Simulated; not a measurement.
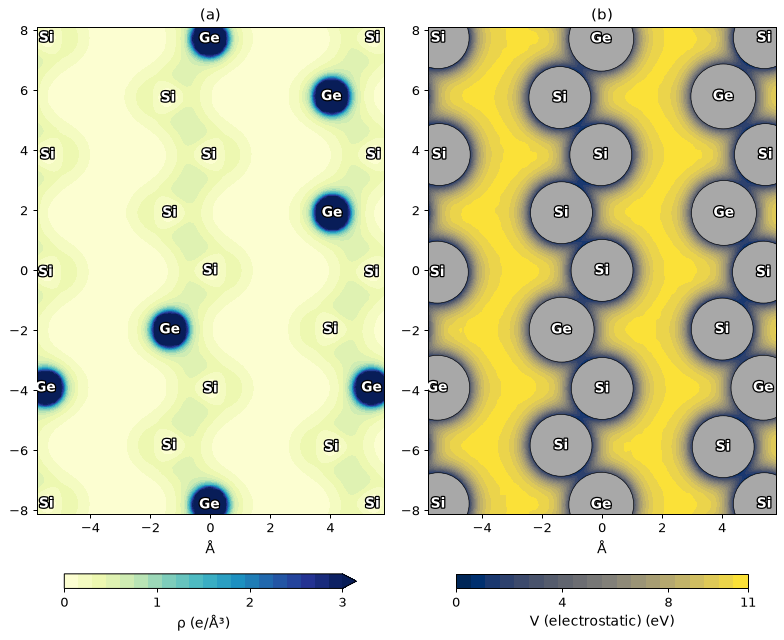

Si45Ge19. (a) valence pseudo-density; (b) electrostatic potential energy of an electron on the (011) plane of the conventional cell. Grey discs cover the atomic cores in the potential map.

Space group P1.

Method: DFT PBEsol, scalar-relativistic, plane waves, PAW.

The density is the valence pseudo-density of a PAW calculation; it isn't the true density close to the nuclei.

The calculation's input:

```
crystal:
  lattice:
    - [10.8676, 0.0, 0.0]
    - [0.0, 10.8676, 0.0]
    - [0.0, 0.0, 11.11926295]
  atoms:
    - { symbol: Si, position: [0.0, 0.0, 0.0] }
    - { symbol: Si, position: [0.0, 0.0, 0.5] }
    - { symbol: Ge, position: [0.0, 0.5, 0.0] }
    - { symbol: Si, position: [0.0, 0.5, 0.5] }
    - { symbol: Si, position: [0.5, 0.0, 0.0] }
    - { symbol: Si, position: [0.5, 0.0, 0.5] }
    - { symbol: Si, position: [0.5, 0.5, 0.0] }
    - { symbol: Si, position: [0.5, 0.5, 0.5] }
    - { symbol: Si, position: [0.0, 0.25, 0.25] }
    - { symbol: Si, position: [0.0, 0.25, 0.75] }
    - { symbol: Si, position: [0.0, 0.75, 0.25] }
    - { symbol: Si, position: [0.0, 0.75, 0.75] }
    - { symbol: Si, position: [0.5, 0.25, 0.25] }
    - { symbol: Ge, position: [0.5, 0.25, 0.75] }
    - { symbol: Ge, position: [0.5, 0.75, 0.25] }
    - { symbol: Ge, position: [0.5, 0.75, 0.75] }
    - { symbol: Ge, position: [0.25, 0.0, 0.25] }
    - { symbol: Si, position: [0.25, 0.0, 0.75] }
    - { symbol: Si, position: [0.25, 0.5, 0.25] }
    - { symbol: Ge, position: [0.25, 0.5, 0.75] }
    - { symbol: Ge, position: [0.75, 0.0, 0.25] }
    - { symbol: Si, position: [0.75, 0.0, 0.75] }
    - { symbol: Si, position: [0.75, 0.5, 0.25] }
    - { symbol: Si, position: [0.75, 0.5, 0.75] }
    - { symbol: Si, position: [0.25, 0.25, 0.0] }
    - { symbol: Si, position: [0.25, 0.25, 0.5] }
    - { symbol: Si, position: [0.25, 0.75, 0.0] }
    - { symbol: Si, position: [0.25, 0.75, 0.5] }
    - { symbol: Si, position: [0.75, 0.25, 0.0] }
    - { symbol: Si, position: [0.75, 0.25, 0.5] }
    - { symbol: Ge, position: [0.75, 0.75, 0.0] }
    - { symbol: Ge, position: [0.75, 0.75, 0.5] }
    - { symbol: Ge, position: [0.125, 0.125, 0.125] }
    - { symbol: Si, position: [0.125, 0.125, 0.625] }
    - { symbol: Si, position: [0.125, 0.625, 0.125] }
    - { symbol: Si, position: [0.125, 0.625, 0.625] }
    - { symbol: Si, position: [0.625, 0.125, 0.125] }
    - { symbol: Ge, position: [0.625, 0.125, 0.625] }
    - { symbol: Si, position: [0.625, 0.625, 0.125] }
    - { symbol: Si, position: [0.625, 0.625, 0.625] }
    - { symbol: Si, position: [0.125, 0.375, 0.375] }
    - { symbol: Si, position: [0.125, 0.375, 0.875] }
    - { symbol: Si, position: [0.125, 0.875, 0.375] }
    - { symbol: Si, position: [0.125, 0.875, 0.875] }
    - { symbol: Si, position: [0.625, 0.375, 0.375] }
    - { symbol: Ge, position: [0.625, 0.375, 0.875] }
    - { symbol: Ge, position: [0.625, 0.875, 0.375] }
    - { symbol: Ge, position: [0.625, 0.875, 0.875] }
    - { symbol: Ge, position: [0.375, 0.125, 0.375] }
    - { symbol: Ge, position: [0.375, 0.125, 0.875] }
    - { symbol: Si, position: [0.375, 0.625, 0.375] }
    - { symbol: Si, position: [0.375, 0.625, 0.875] }
    - { symbol: Si, position: [0.875, 0.125, 0.375] }
    - { symbol: Ge, position: [0.875, 0.125, 0.875] }
    - { symbol: Si, position: [0.875, 0.625, 0.375] }
    - { symbol: Si, position: [0.875, 0.625, 0.875] }
    - { symbol: Ge, position: [0.375, 0.375, 0.125] }
    - { symbol: Si, position: [0.375, 0.375, 0.625] }
    - { symbol: Si, position: [0.375, 0.875, 0.125] }
    - { symbol: Si, position: [0.375, 0.875, 0.625] }
    - { symbol: Si, position: [0.875, 0.375, 0.125] }
    - { symbol: Si, position: [0.875, 0.375, 0.625] }
    - { symbol: Si, position: [0.875, 0.875, 0.125] }
    - { symbol: Ge, position: [0.875, 0.875, 0.625] }
scf:
  occupations: { method: gaussian, width: 0.05 }
output:
  forces: true
  stress: true
  eigenvalues: true
  write_density: true
  write_potential: true
  elf: true
  volumetric_format: npy
hamiltonian:
  xc: pbesol
kpoints:
  mp_grid: { grid: [2, 2, 2] }
relax:
  f_tol: 0.003
  cell: { stress_tol: 0.02, fix: [a, b, angles] }
```

Launched as:

```sh
dft run input.yaml --threads 6 --pin off --max-ram 12288MiB --backend cpu --events-out ev --progress --plain --runs-dir out
```

Below, planes, directions and counts refer to the conventional cell (a = 10.87 Å, b = 10.87 Å, c = 11.09 Å, α = 90.00°, β = 90.00°, γ = 90.00°).

The fields are those of the relaxed geometry.

What do the fields say about this system?

The plane passes through Si and Ge nuclei. Si–Si (2.35 Å): the density is about 0.57 e/Å³ at the midpoint. Si–Ge (2.39 Å): ρ is about 0.54 e/Å³ halfway. The density dies away to nearly zero in the voids. Outside the cores the potential energy rises away from the atoms and is highest about 2.3 Å from the nearest atoms; its zero is arbitrary.

Does the calculation make it a metal, or give it a gap?

It is gapped, with a Kohn–Sham gap of 0.28 eV on the k-point mesh, an upper bound to the gap of this method.

Timing: the PBEsol cell relaxation behind this (64 atoms in its input) needed 2.2 min (wall time) on 6 threads of Intel Xeon 6975P-C (Granite Rapids), with a peak memory of 9.2 GiB. The host was shared, and the program was a development build.
